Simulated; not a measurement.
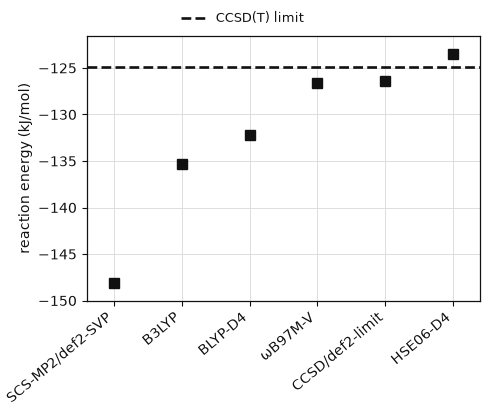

Electronic reaction energy of CH₆BFSi (BC[SiH2]F) + AlBH₄O ([BH2][AlH][OH]) → AlB₂H₅O (B[O][AlH][BH2]) + CH₅FSi (C[SiH2]F) (SMILES in brackets) at several levels (functionals in def2-TZVPP unless a basis is named), isolated molecules at PBE0-D4 triple-zeta geometries, minima by their frequencies, no zero-point or thermal terms. The line is frozen-core CCSD(T) at the basis limit (MP2 extrapolated from triple and quadruple zeta, plus CCSD(T) less MP2 in a smaller set). No dispersion term is added to B3LYP. The distance of SCS-MP2/def2-SVP to the limit includes basis error.

What do zero-point energy and temperature add?

Answer. Zero-point change 1.2 kJ/mol; at 298.15 K and 1 bar the CCSD(T) limit plus thermal terms gives an enthalpy of reaction of −123.1 and a free energy of −125.3 kJ/mol (harmonic PBE0-D4 modes, ideal gas).

What range do the values span, the line included?

Answer. From −148.1 kJ/mol (SCS-MP2/def2-SVP) to −123.5 kJ/mol (HSE06-D4).

Note: one conformer of each flexible molecule.
